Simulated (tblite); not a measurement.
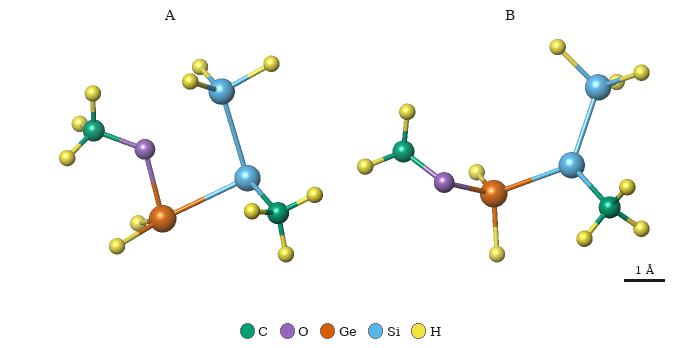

Two geometries of C$_{2}$H$_{11}$GeOSi$_{2}$ (multiplicity 2), drawn at one scale. One is the start of a relaxation, the other its converged end. Style: ball-and-stick. Shown at a tilt.

These are results of GFN2-xTB geometry optimisation, gas phase in tblite 0.8.0, not measurements. 

Which of the two is the end point?

Answer. Structure A is the relaxed one. The largest move after the best rigid fit is that of an H atom, 2.09 Å. Largest moves by element: H 2.09 Å, O 1.61 Å, C 1.03 Å, Si 1.02 Å, Ge 0.68 Å. Some distances before and after: O–Si 4.719 → 2.484 Å, Si–Si 2.146 → 2.357 Å, Ge–Si 2.252 → 2.421 Å, C–Si 1.819 → 1.924 Å. Bond angles that change, for instance: Si–Ge–H 108.1° → 142.8°, O–Ge–Si 110.0° → 77.7°, Ge–Si–Si 120.8° → 100.1°. Among other motions, groups turn about C–O by about 95°, Ge–O by about 65°. After 251 geometry steps the energy has fallen by 26.5 kcal/mol. The run took 2 s on 1 thread of Arm Neoverse V2, with other jobs on the host.
